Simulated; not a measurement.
## TlAgS2: single-point calculation

System: TlAgS2 (P3m1, 4 atoms in the cell).
Method: DFT, PBEsol, plane waves, PAW, no spin polarisation.

The structure was built on a prototype by a generator; it need not be a known phase. The geometry comes from this level: r2SCAN. It belongs to a series of runs on one base structure; here: drawn settings.

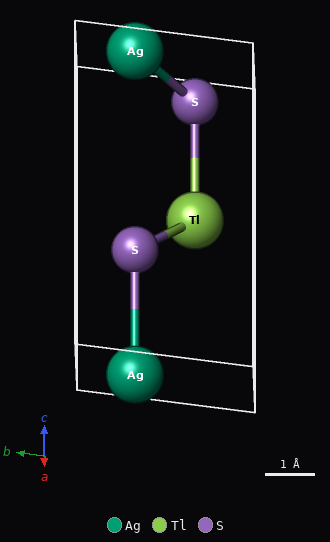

Fig. 1: The input geometry (ball-and-stick view of the cell of the calculation, seen at an oblique angle). An atom can appear more than once, as a periodic image.

**Input file**
```yaml
crystal:
  lattice:
    - [4.1932489795, 0.0, 0.0]
    - [-2.0966244897, 3.6314601407, 0.0]
    - [0.0, 0.0, 6.8102866617]
  atoms:
    - { symbol: Ag, position: [0.3333333333, 0.6666666667, -0.0240895369] }
    - { symbol: Tl, position: [0.6666666667, 0.3333333333, 0.5234695523] }
    - { symbol: S, position: [0.3333333333, 0.6666666667, 0.3614458957] }
    - { symbol: S, position: [0.6666666667, 0.3333333333, 0.8891740889] }
kpoints:
  mp_grid: { grid: [6, 6, 4] }
hamiltonian:
  xc: pbesol
scf:
  occupations: { method: fermi_dirac, width: 0.02 }
output:
  optics:
    e_range: [0.5, 20]
    de: 0.1
    sigma: 0.4
    scissors: 0
    scheme: fermi_dirac
    drude_damping: 0.2
    bands: scf
  write_density: true
  write_potential: true
  elf: true
  volumetric_format: npy
```

Command:
```bash
dft run input.yaml --threads 4 --pin off --max-ram 3686MiB --backend cpu --events-out ev --progress --plain --runs-dir out
```

**Output**
```
Engine: dft, aarch64-unknown-linux-gnu
Pseudopotentials: kind: paw
Pseudopotential: Ag, paw, valence charge 19, recommended cutoff 420 eV (normal), Ag.paw
Pseudopotential: Tl, paw, valence charge 13, recommended cutoff 420 eV (normal), Tl.paw
Pseudopotential: S, paw, valence charge 6, recommended cutoff 420 eV (normal), S.paw
Functional definition: PBEsol
  exchange = pbesol_x
  correlation = pbesol_c
Crystal: 4 atoms, lattice volume = 103.704 Å³
Basis set: ecut = 420 eV, 1985 PW (Γ)
Bands: 27, of which v1, the nominal top of the filled ones, is band 22 counted from 1 (21 counted from 0)
Symmetry: 6 space group operations
Space group: P3m1 (ITA 156), of the structure as read, at distance tolerance 4.7e-5 Å
k-points: 24 of 144 (time reversal used)
Non-local potential: Ag, projectors of the file, l = 0: 3, l = 1: 2, l = 2: 2, l = 3: 1
Non-local potential: Tl, projectors of the file, l = 0: 2, l = 1: 2, l = 2: 2, l = 3: 1
Non-local potential: S, projectors of the file, l = 0: 2, l = 1: 2, l = 2: 2
PAW form: soft (Blöchl's): semilocal exchange-correlation on the pseudo side does not see the compensation charge
PAW frozen core: Ag, regenerated for the run's functional, and the local potential with it (the file was generated under x = pbe(κ = 0.804, μ = 0.2195149727645171), c = pbe(β = 0.06672455060314922))
PAW frozen core: Tl, regenerated for the run's functional, and the local potential with it (the file was generated under x = pbe(κ = 0.804, μ = 0.2195149727645171), c = pbe(β = 0.06672455060314922))
PAW frozen core: S, regenerated for the run's functional, and the local potential with it (the file was generated under x = pbe(κ = 0.804, μ = 0.2195149727645171), c = pbe(β = 0.06672455060314922))
PAW one-centre angular grid: Ag, 590 points (default); XC on 64 Gauss nodes
PAW one-centre angular grid: Tl, 590 points (default); XC on 64 Gauss nodes
PAW one-centre angular grid: S, 110 points (default); XC on 64 Gauss nodes
Initial density: superposition of atomic densities (neutral atoms: chi_scale 0, normalization atom), corrected by the library's trained network
Initial wavefunctions: pseudopotential atomic-orbital guess
Functional: x = pbesol(κ = 0.804, μ = 0.12345679012345678), c = pbesol(β = 0.046)
SCF iter   1: F=—  HF=-20588.078675 eV  |F-HF|=—  |Δ(HF+E_count)|=         —  Δρ=4.77e-3  dr2=4.29e-2  ethr=1.77e-3  ⟨swp⟩=6.3  Hψ=2878  notcnv=0
preconditioner: auto → LDOS  [insulator: Δε(μ)=0.145 eV  Ē_g=10.396 eV  σ=0.020 eV  W_gap=0.85  n_scr=22 (ndim 8)  ℏωp=21.9 eV  f_vac=0.089  D(μ)=0.62/eV (n_scr^D=2)  ε∞_Penn≈5.4  β→1.0]
SCF iter   2: F=—  HF=-20588.074602 eV  |F-HF|=—  |Δ(HF+E_count)|=   4.07e-3  Δρ=3.95e-3  dr2=1.90e-2  ethr=9.75e-5  ⟨swp⟩=3.0  Hψ=1469  notcnv=0  defer=15
SCF iter   3: F=—  HF=-20588.068804 eV  |F-HF|=—  |Δ(HF+E_count)|=   5.80e-3  Δρ=8.89e-4  dr2=1.36e-3  ethr=4.32e-5  ⟨swp⟩=2.4  Hψ=1240  notcnv=0  defer=15
SCF iter   4: F=—  HF=-20588.068484 eV  |F-HF|=—  |Δ(HF+E_count)|=   3.19e-4  Δρ=2.05e-4  dr2=8.80e-5  ethr=3.09e-6  ⟨swp⟩=2.0  Hψ=887  notcnv=0  defer=15
SCF iter   5: F=—  HF=-20588.068487 eV  |F-HF|=—  |Δ(HF+E_count)|=   2.60e-6  Δρ=9.33e-5  dr2=1.51e-5  ethr=2.00e-7  ⟨swp⟩=2.0  Hψ=923  notcnv=0  defer=15
SCF iter   6: F=—  HF=-20588.068481 eV  |F-HF|=—  |Δ(HF+E_count)|=   5.37e-6  Δρ=2.25e-5  dr2=5.85e-7  ethr=3.42e-8  ⟨swp⟩=2.0  Hψ=870  notcnv=0  defer=15
SCF iter   7: F=—  HF=-20588.068475 eV  |F-HF|=—  |Δ(HF+E_count)|=   6.39e-6  Δρ=6.96e-6  dr2=4.51e-8  ethr=1.33e-9  ⟨swp⟩=2.0  Hψ=898  notcnv=0  defer=15
SCF iter   8: F=—  HF=-20588.068475 eV  |F-HF|=—  |Δ(HF+E_count)|=   3.04e-9  Δρ=1.37e-6  dr2=1.46e-9  ethr=1.03e-10  ⟨swp⟩=2.0  Hψ=901  notcnv=0  defer=15
SCF iter   9: F=—  HF=-20588.068475 eV  |F-HF|=—  |Δ(HF+E_count)|=  1.27e-10  Δρ=2.67e-7  dr2=5.48e-11  ethr=3.31e-12  ⟨swp⟩=2.1  Hψ=1056  notcnv=0  defer=15
SCF iter  10: F=-20588.068475 eV  HF=-20588.068475 eV  |F-HF|=7.28e-12  |Δ(HF+E_count)|=  1.82e-11  Δρ=5.88e-8  dr2=3.34e-12  ethr=1.00e-12  ⟨swp⟩=5.9  Hψ=1772  notcnv=0
SCF 1 converged in 10 iterations: F = -20588.068475 eV  dr2 = 3.34e-12
  greatest PAW one-centre occupation: 1.001 electrons in one spin orbital (limit 2), on the Ag atom at site 0 (counted from 0), in its partial waves of l = 0
```

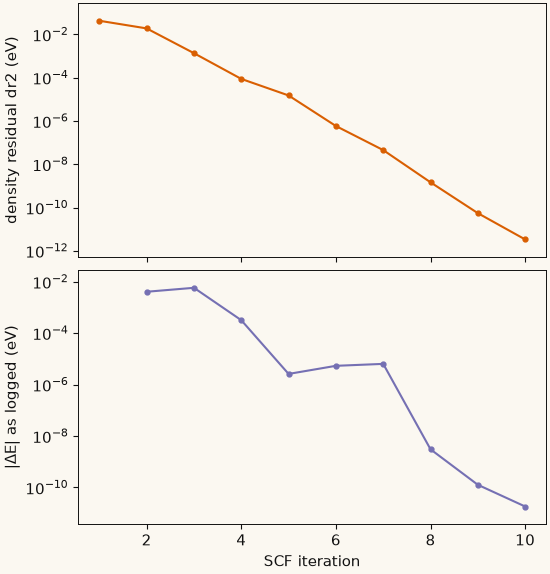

Fig. 2: Convergence of the self-consistent field: density residual dr2 and size of the energy change against the SCF iteration. The residual falls at every step.

```
Optics k sum: 0 of 24 k-points
Optics k sum: 2 of 24 k-points
Optics k sum: 3 of 24 k-points
Optics k sum: 4 of 24 k-points
Optics k sum: 5 of 24 k-points
Optics k sum: 6 of 24 k-points
Optics k sum: 8 of 24 k-points
Optics k sum: 9 of 24 k-points
Optics k sum: 10 of 24 k-points
Optics k sum: 11 of 24 k-points
Optics k sum: 12 of 24 k-points
Optics k sum: 14 of 24 k-points
Optics k sum: 15 of 24 k-points
Optics k sum: 16 of 24 k-points
Optics k sum: 17 of 24 k-points
Optics k sum: 18 of 24 k-points
Optics k sum: 20 of 24 k-points
Optics k sum: 21 of 24 k-points
Optics k sum: 22 of 24 k-points
Optics k sum: 23 of 24 k-points
Optics k sum: 24 of 24 k-points
Optics k sum: 0 of 24 k-points
Optics k sum: 2 of 24 k-points
Optics k sum: 3 of 24 k-points
Optics k sum: 4 of 24 k-points
Optics k sum: 5 of 24 k-points
Optics k sum: 6 of 24 k-points
Optics k sum: 8 of 24 k-points
Optics k sum: 9 of 24 k-points
Optics k sum: 10 of 24 k-points
Optics k sum: 11 of 24 k-points
Optics k sum: 12 of 24 k-points
Optics k sum: 14 of 24 k-points
Optics k sum: 15 of 24 k-points
Optics k sum: 16 of 24 k-points
Optics k sum: 17 of 24 k-points
Optics k sum: 18 of 24 k-points
Optics k sum: 20 of 24 k-points
Optics k sum: 21 of 24 k-points
Optics k sum: 22 of 24 k-points
Optics k sum: 23 of 24 k-points
Optics k sum: 24 of 24 k-points
Optics k sum: 0 of 24 k-points
Optics k sum: 2 of 24 k-points
Optics k sum: 3 of 24 k-points
Optics k sum: 4 of 24 k-points
Optics k sum: 5 of 24 k-points
Optics k sum: 6 of 24 k-points
Optics k sum: 8 of 24 k-points
Optics k sum: 9 of 24 k-points
Optics k sum: 10 of 24 k-points
Optics k sum: 11 of 24 k-points
Optics k sum: 12 of 24 k-points
Optics k sum: 14 of 24 k-points
Optics k sum: 15 of 24 k-points
Optics k sum: 16 of 24 k-points
Optics k sum: 17 of 24 k-points
Optics k sum: 18 of 24 k-points
Optics k sum: 20 of 24 k-points
Optics k sum: 21 of 24 k-points
Optics k sum: 22 of 24 k-points
Optics k sum: 23 of 24 k-points
Optics k sum: 24 of 24 k-points
Optics k sum: 0 of 24 k-points
Optics k sum: 2 of 24 k-points
Optics k sum: 3 of 24 k-points
Optics k sum: 4 of 24 k-points
Optics k sum: 5 of 24 k-points
Optics k sum: 6 of 24 k-points
Optics k sum: 8 of 24 k-points
Optics k sum: 9 of 24 k-points
Optics k sum: 10 of 24 k-points
Optics k sum: 11 of 24 k-points
Optics k sum: 12 of 24 k-points
Optics k sum: 14 of 24 k-points
Optics k sum: 15 of 24 k-points
Optics k sum: 16 of 24 k-points
Optics k sum: 17 of 24 k-points
Optics k sum: 18 of 24 k-points
Optics k sum: 20 of 24 k-points
Optics k sum: 21 of 24 k-points
Optics k sum: 22 of 24 k-points
Optics k sum: 23 of 24 k-points
Optics k sum: 24 of 24 k-points
SCF converged after 10 iterations
Free energy (F): -20588.068475 eV
Harris-Foulkes:  -20588.068475 eV  (|F-HF|=7.28e-12)
Internal energy: -20588.067478 eV  (E = F + TS)
E sigma→0 (E₀):  -20588.067977 eV
Entropy (-TS):   -0.000997 eV (-0.249 meV/atom)
Fermi energy:    7.019780 eV
--- Per-component energies (eV) ---
  E_band       = -443.008839
  E_kinetic    = 1073.897638
  E_local      = -4987.464986  (includes V_loc(G=0)·N_el)
  E_nonlocal   = 461.320322
  E_hartree    = 2129.112185
  E_xc         = -600.015930
  E_vxc        = -545.488477  (∫ρ·V_xc dr)
  E_paw        = -15026.105086  (= ΣΔE_a)
  E_vpaw       = -703.497988  (= ΣTr[D̂ρ^β])
  E_aug_tail   = 0.000331  (compensation charges beyond the density's cutoff)
  E_ewald      = -3639.296855
  E_core_change = 0.484903  (= ΣΔE_core)
  E_smearing   = -0.000997  (= −TS)
  E_closure    = -0.000000  (closes the sum)
  Σ components = -20588.068475   (vs F -20588.068475, Δ=0.00e0)
--- Band table (eV; the first three rows and the last of 24) ---
  k-point 0: bands = ["-83.8742", "-47.4151", "-47.3885", "-47.3885", "-6.6300", "-6.1865", "-4.7733", "-4.7733", "-4.5767", "-4.5767", "-4.1903", "0.6284", "2.2209", "2.2209", "2.9431", "3.5671", "3.5671", "4.8996", "4.8996", "5.5239", "6.3276", "7.2942", "7.2942", "9.0378", "11.5042", "11.5042", "12.2359"]
  k-point 1: bands = ["-83.8742", "-47.4151", "-47.3885", "-47.3885", "-6.5944", "-6.1956", "-4.7734", "-4.7734", "-4.5769", "-4.5769", "-4.2645", "0.6777", "2.2216", "2.2216", "3.1970", "3.5545", "3.5545", "4.8985", "4.9463", "4.9463", "6.8165", "7.2377", "7.2377", "9.2653", "11.5133", "11.5133", "11.6568"]
  k-point 2: bands = ["-83.8742", "-47.4151", "-47.3885", "-47.3885", "-6.5550", "-6.2074", "-4.7735", "-4.7735", "-4.5770", "-4.5770", "-4.3379", "0.7218", "2.2222", "2.2222", "3.5425", "3.5425", "3.6558", "4.2665", "4.9943", "4.9943", "7.0950", "7.1796", "7.1796", "9.5919", "11.1743", "11.5257", "11.5257"]
  k-point 23: bands = ["-83.8742", "-47.4150", "-47.3893", "-47.3891", "-6.4348", "-5.9890", "-4.7214", "-4.5901", "-4.5735", "-4.2047", "-3.7990", "-0.1174", "2.4127", "2.6239", "2.7851", "3.2685", "3.3044", "3.6237", "3.8162", "4.7115", "4.9415", "5.7495", "8.0838", "10.4994", "10.6690", "11.8635", "13.0998"]
```

**File rho_z.tsv**
```
# z_ang	rho[e/angstrom^3]
# format = dft-planar-average/11
# lattice	4.193248980	-0.000000000	0.000000000
# lattice	-2.096624490	3.631460141	0.000000000
# lattice	0.000000000	0.000000000	6.810286662
# sites	4
# site	47	0.000000000	2.420973427	-0.164056652
# site	81	2.096624490	1.210486714	3.564977710
# site	16	0.000000000	2.420973427	2.461550162
# site	16	2.096624490	1.210486714	6.055530438
0.000000	1.258648e0
0.141881	9.862233e-1
0.283762	6.806081e-1
0.425643	4.175247e-1
0.567524	2.369075e-1
0.709405	1.375849e-1
0.851286	9.080551e-2
0.993167	6.988263e-2
1.135048	6.393531e-2
1.276929	6.890221e-2
1.418810	8.383258e-2
1.560691	1.092323e-1
1.702572	1.443733e-1
1.844453	1.847292e-1
1.986334	2.222409e-1
2.128215	2.505270e-1
2.270096	2.711085e-1
2.411977	2.934795e-1
2.553857	3.271493e-1
2.695738	3.743305e-1
2.837619	4.327444e-1
2.979500	5.012730e-1
3.121381	5.789691e-1
3.263262	6.594915e-1
3.405143	7.232087e-1
3.547024	7.397862e-1
3.688905	6.908284e-1
3.830786	5.876667e-1
3.972667	4.594976e-1
4.114548	3.338465e-1
4.256429	2.304775e-1
4.398310	1.590250e-1
4.540191	1.171816e-1
4.682072	9.737024e-2
4.823953	9.371362e-2
4.965834	1.029690e-1
5.107715	1.241628e-1
5.249596	1.574443e-1
5.391477	2.012269e-1
5.533358	2.519424e-1
5.675239	3.074644e-1
5.817120	3.790176e-1
5.959001	4.987126e-1
6.100882	6.934644e-1
6.242763	9.520755e-1
6.384644	1.214959e0
6.526525	1.392913e0
6.668406	1.412114e0
```

**File v_z.tsv**
```
# z_ang	v_es[eV]	v_tot[eV]
# format = dft-planar-average/11
# xc	pbesol
# density_cutoff_ev	1680
# datasets	Ag=:simpson_from_first_knot:soft:shift=-955930	Tl=:simpson_from_first_knot:soft:shift=-1050779	S=:simpson_from_first_knot:soft:shift=-322627
# lattice	4.193248980	-0.000000000	0.000000000
# lattice	-2.096624490	3.631460141	0.000000000
# lattice	0.000000000	0.000000000	6.810286662
# sites	4
# site	47	0.000000000	2.420973427	-0.164056652
# site	81	2.096624490	1.210486714	3.564977710
# site	16	0.000000000	2.420973427	2.461550162
# site	16	2.096624490	1.210486714	6.055530438
0.000000	1.840088e0	-9.889939e0
0.141881	3.420557e0	-7.551634e0
0.283762	4.932904e0	-5.132851e0
0.425643	6.440806e0	-2.644430e0
0.567524	7.896110e0	-1.874225e-1
0.709405	9.185558e0	2.023433e0
0.851286	1.012363e1	3.706252e0
0.993167	1.062389e1	4.562368e0
1.135048	1.082273e1	4.812412e0
1.276929	1.078902e1	4.701541e0
1.418810	1.049988e1	4.230892e0
1.560691	9.890872e0	3.298539e0
1.702572	8.805225e0	1.666702e0
1.844453	7.259977e0	-4.950675e-1
1.986334	5.624757e0	-2.765576e0
2.128215	4.286055e0	-4.762441e0
2.270096	3.307906e0	-6.381421e0
2.411977	2.523755e0	-7.714326e0
2.553857	1.743142e0	-8.922675e0
2.695738	7.486028e-1	-1.023668e1
2.837619	-3.466511e-1	-1.159205e1
2.979500	-1.052714e0	-1.257054e1
3.121381	-1.180940e0	-1.293133e1
3.263262	-1.012785e0	-1.285754e1
3.405143	-8.309341e-1	-1.258726e1
3.547024	-6.055869e-1	-1.210225e1
3.688905	-2.128655e-1	-1.128442e1
3.830786	4.500421e-1	-1.003796e1
3.972667	1.497945e0	-8.247535e0
4.114548	2.993772e0	-5.905933e0
4.256429	4.859493e0	-3.179214e0
4.398310	6.776075e0	-5.687142e-1
4.540191	8.288774e0	1.351999e0
4.682072	9.228523e0	2.448017e0
4.823953	9.754961e0	2.993537e0
4.965834	9.934447e0	3.026472e0
5.107715	9.732968e0	2.430374e0
5.249596	9.019026e0	1.156331e0
5.391477	7.702925e0	-8.094396e-1
5.533358	6.038511e0	-3.168255e0
5.675239	4.340951e0	-5.659561e0
5.817120	2.716294e0	-8.147895e0
5.959001	1.234613e0	-1.043096e1
6.100882	-2.909886e-2	-1.230031e1
6.242763	-9.469894e-1	-1.357083e1
6.384644	-1.311345e0	-1.402584e1
6.526525	-9.003239e-1	-1.349140e1
6.668406	2.708422e-1	-1.200382e1
```

**File optics_head.txt**
```
# E[eV]	eps2_interband_xx	eps2_interband_yy	eps2_interband_zz	eps2_interband_xy	eps2_interband_xz	eps2_interband_yz	eps1_interband_xx	eps1_interband_yy	eps1_interband_zz	eps1_interband_xy	eps1_interband_xz	eps1_interband_yz	eps2_xx	eps2_yy	eps2_zz	eps2_xy	eps2_xz	eps2_yz	eps1_xx	eps1_yy	eps1_zz	eps1
# format = dft-optics/6
# intraband_term = drude
# n_periodic_directions = 3
# eps1_interband_at_0(xx yy zz xy xz yz) = 12.672606 12.672606 14.592599 -0.000000 -0.000000 -0.000000
# k_sum = mesh_cells
# eps2_relative_error = 0.0012
# drude_weight_relative_error = 0.0175
# eps1_interband_at_0_relative_error = 0.0162
# f_sum_interband_n_eff(xx yy zz) = 10.854712 10.854712 11.640443
# f_sum_interband_n_eff_momentum_only(xx yy zz) = 10.030429 10.030429 10.856359
# fermi_ev = 7.082135
# fermi_mp_grid = 6 6 4
# fermi_mp_shift = 0 0 0
# occupation_method = fermi_dirac
# smearing_width_ev = 2e-2
# drude_damping_ev = 2e-1
# drude_plasma_energy_squared_ev2(xx yy zz xy xz yz) = 3.199963 3.199963 1.506019 -0.000000 -0.000000 -0.000000
# drude_plasma_energy_ev(xx yy zz) = 1.788844 1.788844 1.227200
# f_sum_intraband_n_eff(xx yy zz) = 0.240673 0.240673 0.113270
# unresolved_interband_energy_squared_ev2(xx yy zz xy xz yz) = 0.000000 0.000000 0.000000 0.000000 0.000000 0.000000
# f_sum_unresolved_interband_n_eff(xx yy zz) = 0.000000 0.000000 0.000000
# f_sum_n_eff(xx yy zz) = 11.095385 11.095385 11.753713 of n_electrons = 44.000000
# loss_f_sum_n_eff(xx yy zz) = 11.095918 11.095918 11.753564
# perfect_screening_sum(xx yy zz) = 1.000000 1.000000 1.000000
# perfect_screening_sum_on_rows(xx yy zz) = 0.999971 0.999971 0.999857
# perfect_screening_limit(xx yy zz) = 1.000000 1.000000 1.000000
# the maxima of the summed bands' own loss function (the loss_summed_bands columns) are measured between the rows too: peak_sampling_summed_bands says what part of their heights the rows count for, and missed_extrema_summed_bands lists those of which they count for under four fifths, the half width
# peak_sampling_summed_bands_xx(least_part_sampled least_sampled_at_ev n_extrema n_missed) = 9.890772e-1 0.6533888281022153 4 0
# peak_sampling_summed_bands_yy(least_part_sampled least_sampled_at_ev n_extrema n_missed) = 9.890772e-1 0.6533888281022151 4 0
# peak_sampling_summed_bands_zz(least_part_sampled least_sampled_at_ev n_extrema n_missed) = 9.783666e-1 13.741324199066765 3 0
# n_bands = 27
# the loss_summed_bands columns' heights are not shown to be converged in n_bands (the SCF's count)
# valid_up_to_ev = 0.356721
# loss_band_truncation_warned_of = loss_summed_bands_xx loss_summed_bands_yy loss_summed_bands_zz
# evaluated_top_ev = 105.200000
# all_electron_strengths = true
```

**Summary**

- outcome: converged
- space group (tolerance 0.01 Å): P3m1 (156)
- electrons treated: 44
- free energy: −20588.0685 eV
- Fermi energy: 7.020 eV
- band gap: none (metallic)
- hardware: 4 threads of Arm Neoverse V2, 24 GiB of memory available, shared host
- wall time: 64 s (CPU time 4 min)
- peak memory: 0.68 GiB

**Notes**

Settings chosen away from the usual ones: drawn settings. Warnings of the run: the optical spectrum is taken on partly filled bands. Spin–orbit coupling is left out, which matters for Tl.
